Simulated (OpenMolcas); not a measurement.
**H2Se (hydrogen selenide), step by step**

We compute a series of 13 runs (HF/def2-SVP, CASSCF(8,6)/def2-SVP, DMRG(8,6)/def2-SVP, PC-NEVPT2(8,6)/def2-SVP, CASPT2[IPEA 0](8,6)/def2-SVP, MC-PDFT[tLSDA](8,6)/def2-SVP, CASPT2(8,6)/def2-SVP, RASSCF(8,8)/def2-SVP, and more) of H2Se. 

Program for the calculation: OpenMolcas 26.06.

### 1 The structure to begin with

H2Se: 3 atoms, total charge 0, spin state singlet. SMILES: `[SeH2]`. The shape is that of a PBE0-D4/def2-TZVP optimisation.

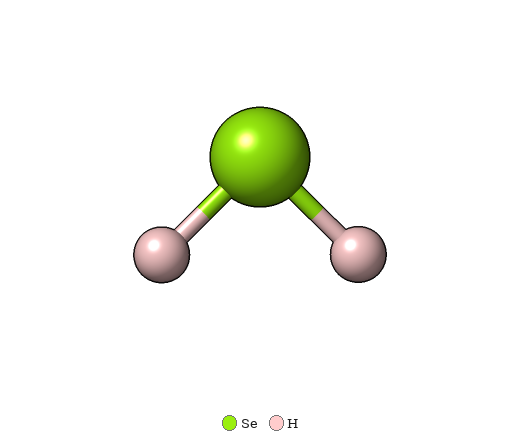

Viewed from a chosen angle; selenium green, hydrogen pink.

### 2 A single-point energy at HF/def2-SVP (run 1)

File step1.input:

```
&GATEWAY
 Coord
 3
 angstrom
 Se       0.560660      -0.274700       0.280190
 H        0.045430       1.091880       0.143880
 H       -0.606090      -0.817190      -0.424060
 Basis=def2-SVP
 Group=NoSym

&SEWARD

&SCF
 PrOrbitals=1 1
```

The run is started by

```console
$ export MOLCAS_MEM=1860
$ pymolcas step1.input > step1.log
```

What it wrote, shortened:

```text
--- Start Module: gateway ---
[...]
--- Stop Module: gateway /rc=_RC_ALL_IS_WELL_ ---
--- Start Module: seward ---
[...]
      Basis functions           42
--- Stop Module: seward /rc=_RC_ALL_IS_WELL_ ---
[...]
--- Start Module: scf ---
[...]
       Convergence after   9 Iterations
[...]
::    Total SCF energy                              -2400.7052748877
[...]
      Total spin, S                                     0.0000000000
[...]
      Total electronic charge=   36.000000
      Total            charge=   -0.000000
[...]
      Dipole Moment (debye):
      Origin of the operator (angstrom)=    0.5400   -0.2646    0.2699
                   X= -7.8666E-01               Y=  3.8542E-01               Z= -3.9313E-01           Total=  9.6017E-01
      Quadrupole Moment (debye*angstrom):
[...]
--- Stop Module: scf /rc=_RC_ALL_IS_WELL_ ---
[...]
```

Wall time 2.2 s (1 thread of AMD EPYC 7R43 (Zen 3), shared host); peak memory 0.38 GiB.

### 3 The vertical excitations at CASSCF(8,6)/def2-SVP (2 states averaged) (run 2)

File step2.inp:

```
* H2Se CASSCF
&GATEWAY
COORD
3
angstrom
Se       0.560660      -0.274700       0.280190
H        0.045430       1.091880       0.143880
H       -0.606090      -0.817190      -0.424060
BASIS=def2-SVP
GROUP=NoSym
&SEWARD
&RASSCF
FILEORB=$CurrDir/step1.ScfOrb
SPIN=1
NACTEL=8 0 0
INACTIVE=14
RAS2=6
CIROOT=2 2 1
ORBLISTING=Nothing
ORBAPPEAR=Compact
```

The run is started by

```console
$ export MOLCAS_MEM=1860
$ pymolcas step2.inp > step2.log
```

What it wrote, shortened:

```text
--- Start Module: gateway ---
[...]
--- Stop Module: gateway /rc=_RC_ALL_IS_WELL_ ---
--- Start Module: seward ---
[...]
      Basis functions           42
--- Stop Module: seward /rc=_RC_ALL_IS_WELL_ ---
[...]
--- Start Module: rasscf ---
[...]
      Number of active orbitals                  6
[...]
      Spin quantum number                      0.0
[...]
      Active orbitals                            6
[...]
      Number of CSFs                           105
[...]
      Number of root(s) required                 2
[...]
      Convergence after 13 iterations
[...]
      printout of CI-coefficients larger than  0.05 for root  1
      energy=   -2400.734120
      conf/sym  111111     Coeff  Weight
             1  222200  -0.98407 0.96840
            31  220220   0.05945 0.00353
            34  220202   0.05663 0.00321
            38  2ud2ud   0.10113 0.01023
            49  202220   0.06898 0.00476
            52  202202   0.05275 0.00278
[...]
      Natural orbitals and occupation numbers for root  1
      sym 1:   1.996745   1.973783   1.972706   1.998723   0.033522   0.024521
      Natural orbitals and occupation numbers for root  2
      sym 1:   1.999049   1.986392   1.977548   1.000000   0.999168   0.037844
      ************************************************************************************************************************
      *                                                    Final results                                                     *
[...]
::    RASSCF root number  1 Total energy:  -2400.73411956
::    RASSCF root number  2 Total energy:  -2400.52323049
[...]
      Total electronic charge=   36.000000
      Total            charge=   -0.000000
[...]
      Dipole Moment (debye):
      Origin of the operator (angstrom)=    0.5400   -0.2646    0.2699
                   X= -2.9581E-01               Y=  1.4487E-01               Z= -1.4784E-01           Total=  3.6104E-01
      Quadrupole Moment (debye*angstrom):
[...]
--- Stop Module: rasscf /rc=_RC_ALL_IS_WELL_ ---
[...]
```

Run time: 3.3 s. Hardware: 1 thread of AMD EPYC 7R43 (Zen 3), shared host; peak memory 0.38 GiB.

Runs 3 to 8 aren't shown in full; the table further down has their settings and results.

### 4 The excited states at CASSCF(8,6)/def2-SVP (2 states averaged) (run 9)

File step9.inp:

```
&GATEWAY
 Coord
 3
 angstrom
 Se       0.560660      -0.274700       0.280190
 H        0.045430       1.091880       0.143880
 H       -0.606090      -0.817190      -0.424060
 Basis = def2-SVP
 Group = NoSym

&SEWARD

&RASSCF
 FileOrb = $CurrDir/step2.RasOrb
 Spin = 1
 Nactel = 8 0 0
 Inactive = 14
 Ras2 = 6
 CIRoot = 2 2 1
 OrbListing = Nothing
 OrbAppear = Compact

&RASSI
 NrOfJobIphs = 1 all
```

The run is started by

```console
$ export MOLCAS_MEM=1860
$ pymolcas step9.inp > step9.log
```

What it wrote, shortened:

```text
--- Start Module: gateway ---
[...]
--- Stop Module: gateway /rc=_RC_ALL_IS_WELL_ ---
[...]
      Basis functions           42
[...]
--- Start Module: rasscf ---
[...]
      Number of active orbitals                  6
[...]
      Spin quantum number                      0.0
[...]
      Active orbitals                            6
[...]
      Number of CSFs                           105
[...]
      Number of root(s) required                 2
[...]
      Convergence after  4 iterations
[...]
      printout of CI-coefficients larger than  0.05 for root  1
      energy=   -2400.734119
      conf/sym  111111     Coeff  Weight
             1  222200  -0.98407 0.96840
            31  220220   0.05944 0.00353
            34  220202   0.05663 0.00321
            38  2ud2ud   0.10113 0.01023
            49  202220   0.06898 0.00476
            52  202202   0.05275 0.00278
[...]
      Natural orbitals and occupation numbers for root  1
      sym 1:   1.996745   1.973783   1.972706   1.998723   0.033522   0.024521
      Natural orbitals and occupation numbers for root  2
      sym 1:   1.999049   1.986392   1.977548   1.000000   0.999168   0.037844
      ************************************************************************************************************************
      *                                                    Final results                                                     *
[...]
::    RASSCF root number  1 Total energy:  -2400.73411945
::    RASSCF root number  2 Total energy:  -2400.52323060
[...]
      Total electronic charge=   36.000000
      Total            charge=   -0.000000
[...]
      Dipole Moment (debye):
      Origin of the operator (angstrom)=    0.5400   -0.2646    0.2699
                   X= -2.9581E-01               Y=  1.4487E-01               Z= -1.4783E-01           Total=  3.6103E-01
      Quadrupole Moment (debye*angstrom):
[...]
--- Stop Module: rasscf /rc=_RC_ALL_IS_WELL_ ---
[...]
--- Start Module: rassi ---
[...]
::    RASSI State    1     Total energy:   -2400.73411945189446
::    RASSI State    2     Total energy:   -2400.52323060489607
[...]
  SPIN-FREE ENERGIES:
  (Shifted by EMIN (a.u.) =      -2400.7341194519)
 SF State       Relative EMIN(au)   Rel lowest level(eV)    D:o, cm**(-1)
     1             0.0000000000        0.0000000000              0.0000
     2             0.2108888470        5.7385778706          46284.7520
[...]
--- Stop Module: rassi /rc=_RC_ALL_IS_WELL_ ---
[...]
```

Run time: 2.9 s. Hardware: 1 thread of AMD EPYC 7R43 (Zen 3), shared host; peak memory 0.38 GiB.

Runs 10 to 12 aren't shown in full; the table further down has their settings and results.

(Continued in part 2 of 2.)
